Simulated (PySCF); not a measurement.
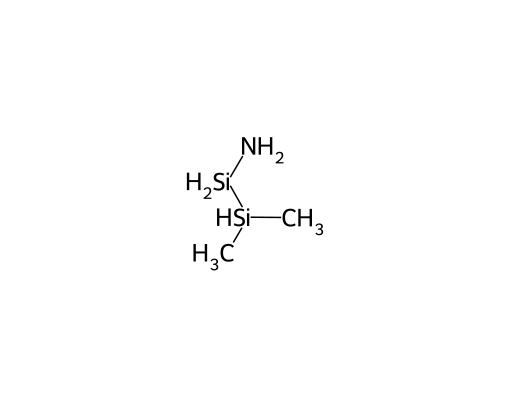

Computed geometry: GFN2-xTB optimisation. No frequency run is at hand to confirm it as a minimum. Level of theory: CAM-B3LYP/def2-SVPD, gas phase (PySCF 2.14.0). Excitations: vertical, linear response.

What does the calculation give?

The species is C₂H₁₁NSi₂ (`C[SiH](C)[SiH2]N`).
- dipole moment: 1.24 D
- HOMO energy (Kohn–Sham orbital): −8.59 eV
- LUMO energy (Kohn–Sham orbital): 0.68 eV
- HOMO–LUMO gap: 9.26 eV
- mean static polarisability: 89.0 bohr³
- lowest vertical singlet excitation: 5.89 eV
- its oscillator strength: 0.007
- brightest of the 8 lowest singlets: 7.75 eV
- its oscillator strength: 0.10

The geometry is semi-empirical. Around Si such bond lengths and angles can be off by a tenth of an ångström or more and by several degrees, and values that hang on the shape move with them.

Time and hardware: the TDDFT CAM-B3LYP/def2-SVPD run behind this (16 atoms in its input) took 72 s (wall time) on one thread of Intel Xeon at 2.7 GHz, with a peak memory of 0.9 GiB. The host was shared with other jobs.
